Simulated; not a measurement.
# Zr2Br3: a trial structure relaxed, part 3 of 3

Where does Zr2Br3 go from the start given, corundum type (R-3c, No. 167)?

DFT PBE, scalar-relativistic, plane waves, PAW. Earlier steps stand in the parts before.

## 4. Relaxing cell and atoms

The input, input.yaml:

```yaml
crystal:
  lattice:
    - [3.0624103249, 1.7680834255, 7.4008547806]
    - [-3.0624103249, 1.7680834255, 7.4008547806]
    - [0.0, -3.5361668509, 7.4008547806]
  atoms:
    - { symbol: Zr, position: [0.3301670125, 0.3301670125, 0.3301670125] }
    - { symbol: Zr, position: [0.1698329875, 0.1698329875, 0.1698329875] }
    - { symbol: Zr, position: [0.6698329875, 0.6698329875, 0.6698329875] }
    - { symbol: Zr, position: [0.8301670125, 0.8301670125, 0.8301670125] }
    - { symbol: Br, position: [0.5944809612, 0.9055190388, 0.25] }
    - { symbol: Br, position: [0.25, 0.5944809612, 0.9055190388] }
    - { symbol: Br, position: [0.9055190388, 0.25, 0.5944809612] }
    - { symbol: Br, position: [0.4055190388, 0.0944809612, 0.75] }
    - { symbol: Br, position: [0.75, 0.4055190388, 0.0944809612] }
    - { symbol: Br, position: [0.0944809612, 0.75, 0.4055190388] }
basis:
  ecutwfc: 420
kpoints:
  mp_grid: { grid: [6, 6, 6] }
hamiltonian:
  xc: pbe
scf:
  occupations: { method: gaussian, width: 0.1 }
output:
  forces: true
  stress: true
  eigenvalues: true
relax:
  adjacent_minimum: "off"
  f_tol: 0.01
  max_steps: 80
  cell: { stress_tol: 0.05 }
```

On the command line:

```sh
dft run input.yaml --threads 1 --pin off --max-ram 2560MiB --backend cpu --events-out ev --progress --plain --runs-dir out
```

The log of the run:

```text
Warning: RAYON_NUM_THREADS=1 ignored (pool sized by the plan → 1); use --threads N
Engine: dft, aarch64-unknown-linux-gnu
Pseudopotentials: kind: paw
Pseudopotential: Zr, paw, valence charge 12, recommended cutoff 420 eV (normal), Zr.paw
Pseudopotential: Br, paw, valence charge 7, recommended cutoff 420 eV (normal), Br.paw
Functional definition: PBE
  parameter kappa = 0.804
  parameter beta = 0.06672455060314922
  exchange = pbe_x(kappa = kappa, mu = beta*pi^2/3)
  correlation = pbe_c(beta = beta)
Crystal: 10 atoms, lattice volume = 240.436 Å³
Basis set: ecut = 420 eV, 4669 PW (Γ), exchange–correlation on 120×120×120 points (8 copies of the dense FFT grid, shifted against one another)
Bands: 55, of which v1, the nominal top of the filled ones, is band 45 counted from 1 (44 counted from 0)
Symmetry: 12 space group operations
Space group: R-3c (ITA 167), of the structure as read, at distance tolerance 6.2e-5 Å
k-points: 32 of 216
Non-local potential: Zr, projectors of the file, l = 0: 3, l = 1: 2, l = 2: 2, l = 3: 2
Non-local potential: Br, projectors of the file, l = 0: 2, l = 1: 2, l = 2: 2
PAW form: soft (Blöchl's): semilocal exchange-correlation on the pseudo side does not see the compensation charge
PAW one-centre angular grid: Zr, 590 points (default); XC on 64 Gauss nodes
PAW one-centre angular grid: Br, 110 points (default); XC on 64 Gauss nodes
Initial density: superposition of atomic densities (neutral atoms: chi_scale 0, normalization atom), corrected by the library's trained network
Initial wavefunctions: pseudopotential atomic-orbital guess
Functional: x = pbe(κ = 0.804, μ = 0.2195149727645171), c = pbe(β = 0.06672455060314922)
SCF iter   1: F=—  HF=-33441.881447 eV  |F-HF|=—  |Δ(HF+E_count)|=         —  Δρ=4.52e-3  dr2=3.58e-2  ethr=1.77e-3  ⟨swp⟩=7.5  Hψ=7789  notcnv=0
preconditioner: auto → LDOS  [metal: Δε(μ)=0.020 eV  Ē_g=8.751 eV  σ=0.100 eV  W_gap=0.11  n_scr=52 (ndim 8)  ℏωp=18.2 eV  f_vac=0.023  D(μ)=6.57/eV (n_scr^D=46)  β→1.0]
SCF iter   2: F=—  HF=-33441.889103 eV  |F-HF|=—  |Δ(HF+E_count)|=   7.66e-3  Δρ=1.41e-3  dr2=5.02e-3  ethr=3.97e-5  ⟨swp⟩=2.2  Hψ=3471  notcnv=0  defer=1
SCF iter   3: F=—  HF=-33441.888586 eV  |F-HF|=—  |Δ(HF+E_count)|=   5.16e-4  Δρ=5.41e-4  dr2=1.35e-3  ethr=5.58e-6  ⟨swp⟩=2.3  Hψ=3061  notcnv=0  defer=1
SCF iter   4: F=—  HF=-33441.888320 eV  |F-HF|=—  |Δ(HF+E_count)|=   2.66e-4  Δρ=2.01e-4  dr2=1.30e-4  ethr=1.50e-6  ⟨swp⟩=2.1  Hψ=2893  notcnv=0  defer=1
SCF iter   5: F=—  HF=-33441.888288 eV  |F-HF|=—  |Δ(HF+E_count)|=   3.24e-5  Δρ=5.36e-5  dr2=1.12e-5  ethr=1.45e-7  ⟨swp⟩=2.0  Hψ=2392  notcnv=0  defer=1
SCF iter   6: F=—  HF=-33441.888266 eV  |F-HF|=—  |Δ(HF+E_count)|=   2.20e-5  Δρ=1.14e-5  dr2=4.15e-7  ethr=1.25e-8  ⟨swp⟩=2.2  Hψ=2994  notcnv=0  defer=1
SCF iter   7: F=-33441.888266 eV  HF=-33441.888266 eV  |F-HF|=8.95e-10  |Δ(HF+E_count)|=   6.47e-8  Δρ=2.71e-6  dr2=1.80e-8  ethr=1.11e-10  ⟨swp⟩=11.5  Hψ=8896  notcnv=0
SCF 1 converged in 7 iterations: F = -33441.888266 eV  dr2 = 1.80e-8
relax step   1: F+E_penalty+E_count = -33441.88826572 eV  Δ(F+E_penalty+E_count) = +0.000e0 eV  max|allowed force component| = 2.668e-2 eV/Å  Δτ_max = 0.0000 Å  P = +0.092 GPa  Ω = 240.436 Å³  (7 SCF iters, dr2 threshold 1.00e-7 eV, accepted)
Crystal: 10 atoms, lattice volume = 241.128 Å³
Basis set: ecut = 420 eV, 4711 PW (Γ), exchange–correlation on 120×120×120 points (8 copies of the dense FFT grid, shifted against one another)
Initial density: handed on by an earlier stage of this run
Initial wavefunctions: those handed on with the density
iter 1 solved again at ethr=1.89e-5 eV; its pass at ethr=3.10e-3 eV (dr2=1.70e-2 eV) is discarded
SCF iter   1: F=—  HF=-33441.894232 eV  |F-HF|=—  |Δ(HF+E_count)|=         —  Δρ=1.80e-3  dr2=1.64e-2  ethr=1.89e-5  ⟨swp⟩=1.9  Hψ=8482  notcnv=0
preconditioner: auto → LDOS  [metal: Δε(μ)=0.032 eV  Ē_g=8.707 eV  σ=0.100 eV  W_gap=0.18  n_scr=52 (ndim 8)  ℏωp=18.2 eV  f_vac=0.024  D(μ)=6.47/eV (n_scr^D=34)  β→1.0]
SCF iter   2: F=—  HF=-33441.892334 eV  |F-HF|=—  |Δ(HF+E_count)|=   1.90e-3  Δρ=1.39e-3  dr2=1.02e-2  ethr=1.82e-5  ⟨swp⟩=2.0  Hψ=3079  notcnv=0
SCF iter   3: F=—  HF=-33441.889265 eV  |F-HF|=—  |Δ(HF+E_count)|=   3.07e-3  Δρ=1.78e-4  dr2=1.08e-4  ethr=1.13e-5  ⟨swp⟩=2.0  Hψ=3032  notcnv=0
SCF iter   4: F=—  HF=-33441.889227 eV  |F-HF|=—  |Δ(HF+E_count)|=   3.83e-5  Δρ=4.47e-5  dr2=5.52e-6  ethr=1.20e-7  ⟨swp⟩=2.7  Hψ=3090  notcnv=0
SCF iter   5: F=—  HF=-33441.889228 eV  |F-HF|=—  |Δ(HF+E_count)|=   1.20e-6  Δρ=1.22e-5  dr2=3.17e-7  ethr=6.14e-9  ⟨swp⟩=2.2  Hψ=2668  notcnv=0
SCF iter   6: F=-33441.889228 eV  HF=-33441.889228 eV  |F-HF|=5.09e-9  |Δ(HF+E_count)|=   1.98e-7  Δρ=2.92e-6  dr2=2.40e-8  ethr=2.52e-10  ⟨swp⟩=7.5  Hψ=7478  notcnv=0
SCF 2 converged in 6 iterations: F = -33441.889228 eV  dr2 = 2.40e-8
relax step   2: F+E_penalty+E_count = -33441.88922819 eV  Δ(F+E_penalty+E_count) = -9.625e-4 eV  max|allowed force component| = 3.734e-2 eV/Å  Δτ_max = 0.0134 Å  P = -0.054 GPa  Ω = 241.128 Å³  energy of the carried Pulay correction = -7.709e-5 eV  (6 SCF iters, dr2 threshold 2.27e-7 eV, accepted)
Crystal: 10 atoms, lattice volume = 240.575 Å³
iter 1 solved again at ethr=3.11e-6 eV; its pass at ethr=3.10e-3 eV (dr2=2.80e-3 eV) is discarded
SCF iter   1: F=—  HF=-33441.890681 eV  |F-HF|=—  |Δ(HF+E_count)|=         —  Δρ=7.67e-4  dr2=2.74e-3  ethr=3.11e-6  ⟨swp⟩=2.3  Hψ=7576  notcnv=0
preconditioner: auto → LDOS  [metal: Δε(μ)=0.025 eV  Ē_g=8.695 eV  σ=0.100 eV  W_gap=0.14  n_scr=52 (ndim 8)  ℏωp=18.2 eV  f_vac=0.023  D(μ)=6.46/eV (n_scr^D=34)  β→1.0]
SCF iter   2: F=—  HF=-33441.890478 eV  |F-HF|=—  |Δ(HF+E_count)|=   2.02e-4  Δρ=5.94e-4  dr2=1.98e-3  ethr=3.04e-6  ⟨swp⟩=2.0  Hψ=3077  notcnv=0
SCF iter   3: F=—  HF=-33441.889857 eV  |F-HF|=—  |Δ(HF+E_count)|=   6.21e-4  Δρ=7.16e-5  dr2=1.41e-5  ethr=2.20e-6  ⟨swp⟩=2.0  Hψ=3027  notcnv=0
SCF iter   4: F=—  HF=-33441.889833 eV  |F-HF|=—  |Δ(HF+E_count)|=   2.37e-5  Δρ=1.58e-5  dr2=6.29e-7  ethr=1.57e-8  ⟨swp⟩=2.7  Hψ=3068  notcnv=0
SCF iter   5: F=-33441.889833 eV  HF=-33441.889833 eV  |F-HF|=7.06e-10  |Δ(HF+E_count)|=   1.51e-7  Δρ=4.58e-6  dr2=4.48e-8  ethr=9.68e-11  ⟨swp⟩=7.6  Hψ=8226  notcnv=0
SCF 3 converged in 5 iterations: F = -33441.889833 eV  dr2 = 4.48e-8
relax step   3: F+E_penalty+E_count = -33441.88983347 eV  Δ(F+E_penalty+E_count) = -6.053e-4 eV  max|allowed force component| = 1.289e-2 eV/Å  Δτ_max = 0.0071 Å  P = +0.028 GPa  Ω = 240.575 Å³  energy of the carried Pulay correction = -1.552e-5 eV  (5 SCF iters, dr2 threshold 8.71e-8 eV, accepted)
Crystal: 10 atoms, lattice volume = 240.823 Å³
Basis set: ecut = 420 eV, 4699 PW (Γ), exchange–correlation on 120×120×120 points (8 copies of the dense FFT grid, shifted against one another)
iter 1 solved again at ethr=1.12e-7 eV; its pass at ethr=3.10e-3 eV (dr2=1.01e-4 eV) is discarded
SCF iter   1: F=—  HF=-33441.890027 eV  |F-HF|=—  |Δ(HF+E_count)|=         —  Δρ=1.67e-4  dr2=1.04e-4  ethr=1.12e-7  ⟨swp⟩=3.0  Hψ=8822  notcnv=0
preconditioner: auto → LDOS  [metal: Δε(μ)=0.026 eV  Ē_g=8.700 eV  σ=0.100 eV  W_gap=0.15  n_scr=52 (ndim 8)  ℏωp=18.2 eV  f_vac=0.024  D(μ)=6.47/eV (n_scr^D=34)  β→1.0]
SCF iter   2: F=—  HF=-33441.890006 eV  |F-HF|=—  |Δ(HF+E_count)|=   2.07e-5  Δρ=8.11e-5  dr2=1.39e-5  ethr=1.12e-7  ⟨swp⟩=2.1  Hψ=3082  notcnv=0
SCF iter   3: F=—  HF=-33441.890007 eV  |F-HF|=—  |Δ(HF+E_count)|=   4.58e-7  Δρ=1.65e-5  dr2=7.93e-7  ethr=1.54e-8  ⟨swp⟩=2.0  Hψ=3204  notcnv=0
SCF iter   4: F=—  HF=-33441.889971 eV  |F-HF|=—  |Δ(HF+E_count)|=   3.56e-5  Δρ=4.97e-6  dr2=1.04e-7  ethr=8.81e-10  ⟨swp⟩=2.7  Hψ=2672  notcnv=0
SCF iter   5: F=-33441.889971 eV  HF=-33441.889971 eV  |F-HF|=1.32e-9  |Δ(HF+E_count)|=   1.83e-8  Δρ=1.60e-6  dr2=6.58e-9  ethr=1.15e-11  ⟨swp⟩=4.0  Hψ=8059  notcnv=0
SCF 4 converged in 5 iterations: F = -33441.889971 eV  dr2 = 6.58e-9
relax step   4: F+E_penalty+E_count = -33441.88997096 eV  Δ(F+E_penalty+E_count) = -1.375e-4 eV  max|allowed force component| = 5.857e-3 eV/Å  Δτ_max = 0.0018 Å  P = -0.011 GPa  Ω = 240.823 Å³  energy of the carried Pulay correction = -4.317e-5 eV  (5 SCF iters, dr2 threshold 1.04e-8 eV, accepted)
Initial wavefunctions: pseudopotential atomic-orbital guess (no wavefunctions were taken with the density)
iter 1 solved again at ethr=5.00e-7 eV; its pass at ethr=3.10e-3 eV (dr2=4.50e-4 eV) is discarded
SCF iter   1: F=—  HF=-33441.890034 eV  |F-HF|=—  |Δ(HF+E_count)|=         —  Δρ=7.66e-6  dr2=1.85e-8  ethr=5.00e-7  ⟨swp⟩=4.0  Hψ=13026  notcnv=0
eigensolver tolerance schedule: the retry pair's looser diagonalisation over-reported the residual by 24287.67 of it (diagonalisation noise at an unbounded share of the residual, at the tolerance the schedule requests for it); recorded, not acted on — ethr = c·dr2/N_el stays at c = 1.0e-1
preconditioner: auto → LDOS  [metal: Δε(μ)=0.027 eV  Ē_g=8.699 eV  σ=0.100 eV  W_gap=0.15  n_scr=52 (ndim 8)  ℏωp=18.2 eV  f_vac=0.024  D(μ)=6.46/eV (n_scr^D=34)  β→1.0]
SCF iter   2: F=—  HF=-33441.890011 eV  |F-HF|=—  |Δ(HF+E_count)|=   2.27e-5  Δρ=1.59e-6  dr2=7.32e-9  ethr=2.06e-11  ⟨swp⟩=4.5  Hψ=4879  notcnv=0
SCF iter   3: F=—  HF=-33441.890011 eV  |F-HF|=—  |Δ(HF+E_count)|=   3.33e-9  Δρ=5.78e-7  dr2=7.10e-10  ethr=8.13e-12  ⟨swp⟩=2.1  Hψ=3052  notcnv=0
SCF iter   4: F=-33441.890011 eV  HF=-33441.890011 eV  |F-HF|=7.28e-12  |Δ(HF+E_count)|=   1.62e-9  Δρ=1.47e-7  dr2=6.25e-11  ethr=1.00e-12  ⟨swp⟩=5.8  Hψ=8902  notcnv=0
SCF 5 converged in 4 iterations: F = -33441.890011 eV  dr2 = 6.25e-11
relax step   5: F+E_penalty+E_count = -33441.89001090 eV  Δ(F+E_penalty+E_count) = -3.994e-5 eV  max|allowed force component| = 5.792e-3 eV/Å  Δτ_max = 0.0000 Å  P = -0.011 GPa  Ω = 240.823 Å³  stress off target by 1.42e-2 GPa  SCF on the basis re-selected at this cell (its energy is not comparable with the rows above)  (4 SCF iters)
basis re-selected at this cell: Δ(F+E_penalty+E_count) = -3.994e-5 eV, ΔP = +0.000 GPa vs the last step (what re-selecting the basis moved, of the pressure what is left beyond the Pulay correction that the steps carried, after the strain that the cell walked since its last selection, with what the two solves' SCF thresholds leave and, on support functions, any second-order correction that the steps lacked; it is no measure of the basis error at this ecutwfc). This SCF's stress stands 1.42e-2 GPa from its target on what of the cell is left free (relax.cell.stress_tol is 5.00e-2 GPa) and its largest allowed force component is 5.79e-3 eV/Å (relax.f_tol is 1.00e-2 eV/Å): within both
SCF converged after 4 iterations
Free energy (F): -33441.890011 eV
Harris-Foulkes:  -33441.890011 eV  (|F-HF|=7.28e-12)
Internal energy: -33441.857704 eV  (E = F + TS)
E sigma→0 (E₀):  -33441.873857 eV
Entropy (-TS):   -0.032307 eV (-3.231 meV/atom)
Fermi energy:    10.487645 eV
--- Per-component energies (eV) ---
  E_band       = -534.560774
  E_kinetic    = 2141.771149
  E_local      = -4455.761407  (includes V_loc(G=0)·N_el)
  E_nonlocal   = 745.404254
  E_hartree    = 1407.624511
  E_xc         = -2235.240542
  E_vxc        = -1388.553057  (∫ρ·V_xc dr)
  E_paw        = -25297.987937  (= ΣΔE_a)
  E_vpaw       = -392.670835  (= ΣTr[D̂ρ^β])
  E_aug_tail   = 0.000093  (compensation charges beyond the density's cutoff)
  E_ewald      = -5747.667824
  E_smearing   = -0.032307  (= −TS)
  E_closure    = 0.000000  (closes the sum)
  Σ components = -33441.890011   (vs F -33441.890011, Δ=0.00e0)
--- Forces (eV/Å), atoms counted from 1 ---
  atom   1  Zr     0.00000000     0.00000000     0.00579166
  atom   2  Zr     0.00000000    -0.00000000    -0.00579166
  atom   3  Zr    -0.00000000    -0.00000000    -0.00579166
  atom   4  Zr    -0.00000000     0.00000000     0.00579166
  atom   5  Br     0.00260275    -0.00000000    -0.00000000
  atom   6  Br    -0.00130137     0.00225405    -0.00000000
  atom   7  Br    -0.00130137    -0.00225405     0.00000000
  atom   8  Br    -0.00260275     0.00000000     0.00000000
  atom   9  Br     0.00130137    -0.00225405     0.00000000
  atom  10  Br     0.00130137     0.00225405    -0.00000000
  max |Σ_I F_I| component: 1.84e-17 eV/Å
--- Stress (GPa, compression-positive) ---
       -0.014175      -0.000000       0.000000
        0.000000      -0.014175       0.000000
        0.000000       0.000000      -0.005173
  P = ⅓ Tr σ = -0.0112 GPa (-0.112 kbar)
--- Band table (eV; the first three rows and the last of 32) ---
  k-point 0: bands = ["-39.0485", "-39.0414", "-39.0258", "-39.0194", "-17.3689", "-17.2721", "-17.2106", "-17.1855", "-17.1855", "-17.1676", "-17.1556", "-17.1556", "-17.0183", "-17.0183", "-17.0077", "-17.0077", "-7.4481", "-6.9278", "-6.5961", "-6.5961", "-6.4462", "-6.4462", "2.8435", "3.5631", "3.5631", "3.6580", "4.0685", "4.0685", "4.2341", "4.2373", "4.4852", "4.4852", "4.5508", "4.7675", "4.7675", "5.4619", "6.5006", "6.5006", "6.9636", "6.9636", "8.9057", "10.3194", "10.3194", "10.3925", "10.3925", "10.8817", "10.8817", "11.6199", "11.6199", "11.7435", "11.7830", "11.9831", "12.5134", "12.5134", "12.8247"]
  k-point 1: bands = ["-39.0471", "-39.0402", "-39.0270", "-39.0208", "-17.3618", "-17.2779", "-17.2096", "-17.1858", "-17.1789", "-17.1715", "-17.1613", "-17.1486", "-17.0269", "-17.0159", "-17.0111", "-17.0052", "-7.3726", "-6.9138", "-6.6171", "-6.6115", "-6.4864", "-6.4828", "2.9508", "3.3692", "3.5303", "3.5928", "3.8040", "4.2392", "4.2497", "4.5312", "4.6535", "4.6971", "4.7295", "4.8528", "4.8951", "5.4419", "6.2514", "6.3867", "6.4442", "6.8128", "9.0410", "10.1678", "10.2469", "10.3213", "10.3644", "10.9309", "11.0684", "11.4269", "11.7129", "11.8637", "12.1628", "12.2342", "12.4379", "12.5386", "12.6827"]
  k-point 2: bands = ["-39.0433", "-39.0376", "-39.0298", "-39.0244", "-17.3427", "-17.2944", "-17.2052", "-17.1858", "-17.1832", "-17.1742", "-17.1571", "-17.1338", "-17.0462", "-17.0314", "-17.0028", "-16.9994", "-7.1704", "-6.8680", "-6.6882", "-6.6694", "-6.5751", "-6.5622", "3.1275", "3.3218", "3.3345", "3.6943", "3.9914", "4.1936", "4.3253", "4.5568", "4.6770", "4.7685", "5.0559", "5.1563", "5.3330", "5.4438", "5.7178", "5.8509", "6.2501", "6.4722", "9.3721", "9.8663", "10.0556", "10.2301", "10.3609", "10.5725", "11.3921", "11.6391", "11.9530", "11.9768", "12.2042", "12.3592", "12.5760", "12.5767", "12.7042"]
  k-point 31: bands = ["-39.0454", "-39.0454", "-39.0221", "-39.0221", "-17.3190", "-17.3190", "-17.1913", "-17.1913", "-17.1717", "-17.1717", "-17.1717", "-17.1717", "-17.0119", "-17.0119", "-17.0119", "-17.0119", "-7.1956", "-7.1956", "-6.5224", "-6.5224", "-6.5224", "-6.5224", "3.5241", "3.5241", "3.8054", "3.8054", "3.8054", "3.8054", "4.0746", "4.0746", "4.6674", "4.6674", "4.6674", "4.6674", "4.6908", "4.6908", "6.6024", "6.6024", "6.6024", "6.6024", "10.3305", "10.3305", "10.6130", "10.6130", "10.6130", "10.6130", "11.4028", "11.4028", "11.4028", "11.4028", "12.5084", "12.5084", "12.5576", "12.5576", "12.5576"]
--- Relaxed structure (4 steps of the walk, 4 accepted, 1 SCFs on fresh bases) ---
  F+E_penalty+E_count = -33441.89001090 eV   max|allowed force component| = 5.792e-3 eV/Å   (the final SCF, on the basis selected at the relaxed cell)
  cell:  # Å, volume = 240.8235 Å³
    - [3.05619438632379, 1.7644946516566247, 7.442969845855153]
    - [-3.05619438632379, 1.7644946516566247, 7.442969845855153]
    - [-2.9188569781568164e-35, -3.5289893032629642, 7.442969845867073]
  atoms:
    - { symbol: Zr, position: [0.33046153646143994, 0.33046153646143994, 0.3304615364614399] }
    - { symbol: Zr, position: [0.16953846353856006, 0.16953846353856006, 0.16953846353856003] }
    - { symbol: Zr, position: [0.66953846353856, 0.66953846353856, 0.66953846353856] }
    - { symbol: Zr, position: [0.8304615364614403, 0.8304615364614403, 0.83046153646144] }
    - { symbol: Br, position: [0.593420390312029, 0.9065796096879708, 0.2499999999999999] }
    - { symbol: Br, position: [0.25000000000000006, 0.5934203903120292, 0.9065796096879707] }
    - { symbol: Br, position: [0.906579609687971, 0.25000000000000006, 0.5934203903120291] }
    - { symbol: Br, position: [0.4065796096879709, 0.09342039031202914, 0.75] }
    - { symbol: Br, position: [0.75, 0.40657960968797097, 0.09342039031202903] }
    - { symbol: Br, position: [0.09342039031202909, 0.75, 0.4065796096879708] }
```

Run time: 2.1 min. Hardware: 1 thread of Arm Neoverse V2, shared host; peak memory 0.74 GiB.

The steps of the relaxation:

```
step  energy from step 1 (eV/cell)  largest force component (eV/Å)  pressure (GPa)  volume (Å³)
   1                        0.0000                          0.0267            0.09       240.44
   2                       -0.0010                          0.0373           -0.05       241.13
   3                       -0.0016                          0.0129            0.03       240.58
   4                       -0.0017                          0.0059           -0.01       240.82
   5                       -0.0017                          0.0058           -0.01       240.82
```

Step 1 is the start. Step 5 repeats the geometry before it on a plane-wave basis chosen anew for that cell, so its energy need not be comparable with the rows above.

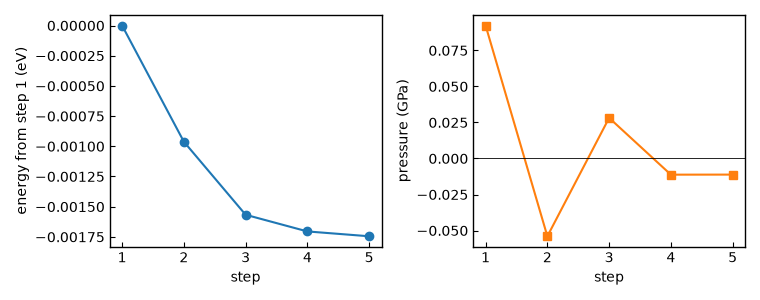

Energy and pressure along the relaxation.

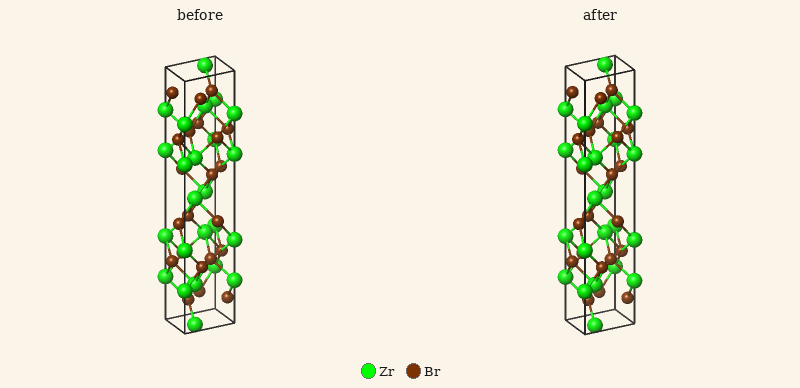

The structure before (left) and after (right) the relaxation, drawn at the same scale.

Lengths and angles in the start's conventional setting:

|  | before | after | change |
| --- | --- | --- | --- |
| a (Å) | 6.125 | 6.112 | -0.2 % |
| b (Å) | 6.125 | 6.112 | -0.2 % |
| c (Å) | 22.203 | 22.329 | +0.6 % |
| volume (Å³/atom) | 24.04 | 24.08 | +0.2 % |
| shortest distance (Å) | 2.760 | 2.763 | +0.1 % |
| space group (0.01 Å) | R-3c | R-3c | same |

Forces and stress were held to the start's 12 operations: a distortion of lower symmetry was not tested.

## 5. Results

This closing draws on all 3 parts. Changes of volume or cell count from the first structure of part 1.

Formation energies count from the elements, computed with the same settings in runs not shown here.

| quantity | value |
| --- | --- |
| cell (conventional) | a = 6.112 Å, b = 6.112 Å, c = 22.329 Å, α = 90.00°, β = 90.00°, γ = 120.00° |
| space group | R-3c (No. 167) |
| volume | 24.08 Å³/atom |
| gap on the mesh | none (metal) |
| formation energy from the elements | -0.744 eV/atom |

In words: The space group stayed R-3c, and from the first guess the volume went from 24.73 to 24.08 Å³/atom. With -0.74 eV/atom it lies under the elements, which doesn't yet make it stable against other compounds of them.
